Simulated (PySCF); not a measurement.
**C₅H₇N: excited-state calculation**

- system: C₅H₇N (cyclopropylacetonitrile), SMILES N#CCC1CC1
- method: TDDFT PBE0/def2-SVPD, vertical, gas phase, core orbitals frozen in the response (PySCF 2.14.0)

The geometry comes from this level: GFN2-xTB.

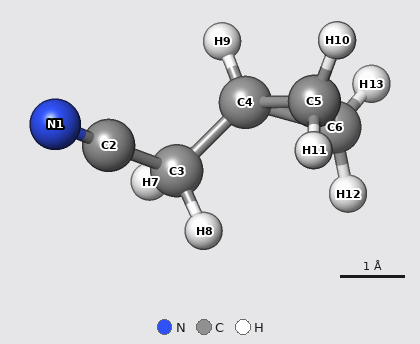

The structure (ball-and-stick view, seen at a tilt; atoms are numbered from 1 in the order of the input). Bond lengths as drawn: C–C 1.44 to 1.52 Å, C–H 1.08 to 1.10 Å and C–N 1.14 Å.

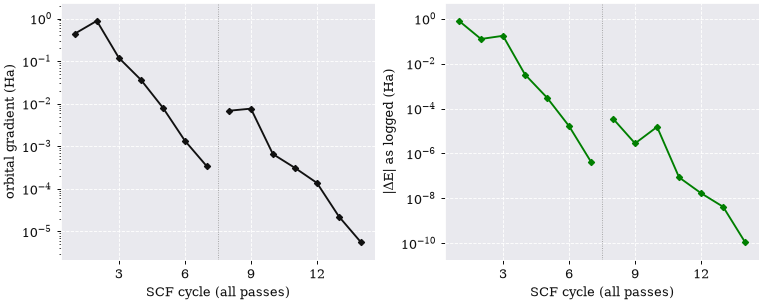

Convergence of the self-consistent field: orbital gradient and size of the energy change against the SCF cycle. The dotted line marks the change from a coarse to the final integration grid. The first 7 cycles use a coarse grid, the final grid takes over at cycle 8, and the field converges after 14 cycles in all.

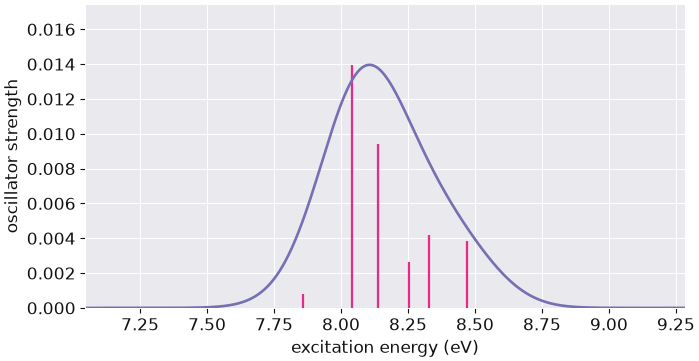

Computed excitations as sticks (degenerate states added up, dark ones marked on the axis), with a Gaussian envelope of 0.35 eV full width at half maximum, scaled to the tallest. Of the 6 states the lowest lies at 7.86 eV (f = 0.001); the strongest line is at 8.04 eV, or 154 nm (f = 0.014).

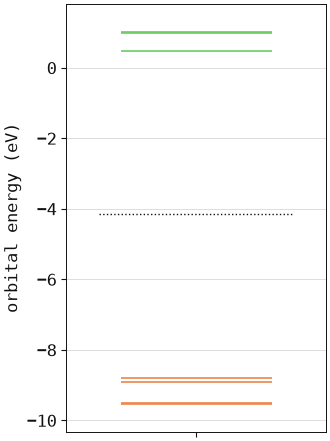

Orbital energies near the frontier; the dotted line parts filled from empty levels, and levels within 0.02 eV of each other stand side by side. Highest filled −8.80 eV, lowest empty 0.47 eV, 9.27 eV apart.

These pictures come from the run below.

Input file:
```
{"job": {"kind": "uv", "xc": "PBE0", "basis": "def2-SVPD", "nstates": 6, "ntriplets": 2}, "charge": 0, "multiplicity": 1}
N     -2.523437     1.807204    -0.975449
C     -1.968247     0.921473    -0.513508
C     -1.249230    -0.189732     0.058802
C      0.177469    -0.224360    -0.455614
C      1.228206     0.601438     0.221228
C      1.236893    -0.890104     0.368809
H     -1.774400    -1.113656    -0.205251
H     -1.258148    -0.082786     1.147079
H      0.243855    -0.327748    -1.531914
H      1.988747     1.065285    -0.387353
H      0.937140     1.197437     1.073220
H      0.953254    -1.310343     1.322197
H      2.003509    -1.453623    -0.139974
```

The first line tells a small driver script what to run in PySCF; the rest is the geometry in Å.

Run as:
```bash
OMP_NUM_THREADS=1 python <driver script> task.json out
```

Output:
```
coarse grid: 10832 points
cycle   1  E = -248.8939875550  dE =  8.056e-01  |g| = 4.411e-01  |ddm| = 5.292e+00
cycle   2  E = -248.7684528153  dE =  1.255e-01  |g| = 8.819e-01  |ddm| = 1.755e+00
cycle   3  E = -248.9425042073  dE = -1.741e-01  |g| = 1.194e-01  |ddm| = 1.166e+00
cycle   4  E = -248.9457836618  dE = -3.279e-03  |g| = 3.656e-02  |ddm| = 1.799e-01
cycle   5  E = -248.9460893928  dE = -3.057e-04  |g| = 8.083e-03  |ddm| = 6.692e-02
cycle   6  E = -248.9461059673  dE = -1.657e-05  |g| = 1.354e-03  |ddm| = 1.887e-02
cycle   7  E = -248.9461063876  dE = -4.203e-07  |g| = 3.381e-04  |ddm| = 3.165e-03
final grid: 104640 points
cycle   8  E = -248.9807033681  dE = -3.532e-05  |g| = 6.836e-03  |ddm| = 1.520e-01
cycle   9  E = -248.9807005696  dE =  2.798e-06  |g| = 7.660e-03  |ddm| = 2.471e-02
cycle  10  E = -248.9807157876  dE = -1.522e-05  |g| = 6.564e-04  |ddm| = 1.107e-02
cycle  11  E = -248.9807158732  dE = -8.562e-08  |g| = 3.115e-04  |ddm| = 1.578e-03
cycle  12  E = -248.9807158901  dE = -1.688e-08  |g| = 1.381e-04  |ddm| = 4.826e-04
cycle  13  E = -248.9807158943  dE = -4.203e-09  |g| = 2.238e-05  |ddm| = 1.934e-04
cycle  14  E = -248.9807158944  dE = -1.100e-10  |g| = 5.577e-06  |ddm| = 4.909e-05
converged SCF energy = -248.9807158944

Static polarisability (au): isotropic 59.711, principal 49.492 55.424 74.216

Singlet excitations
state   eV       nm        f      main configurations
  1   7.8582    157.8   0.00077   H->L 0.14, H-3->L+1 0.12, H-2->L+2 0.11
  2   8.0399    154.2   0.01396   H->L 0.72
  3   8.1364    152.4   0.00942   H-1->L 0.50, H-2->L+2 0.16, H->L+2 0.14
  4   8.2520    150.2   0.00261   H-2->L 0.17, H->L+1 0.17, H-1->L+2 0.15
  5   8.3272    148.9   0.00421   H-1->L 0.29, H-3->L 0.16, H-1->L+1 0.12
  6   8.4711    146.4   0.00383   H->L+1 0.61, H->L+2 0.09, H-2->L 0.08

Triplet excitations (Tamm-Dancoff, eV): 6.4671 7.0515
```

Results in brief:

- outcome: converged
- total energy: −248.980716 hartree
- HOMO: −8.80 eV
- LUMO: 0.47 eV
- dipole moment: 4.15 D
- mean polarisability: 59.71 a.u.
- lowest singlet excitation: 7.86 eV
- hardware: 1 CPU thread, shared host
- wall time: 20 s
- peak memory: 0.73 GiB

Hardware used: one thread of Arm Neoverse V1. The machine was shared with other jobs.
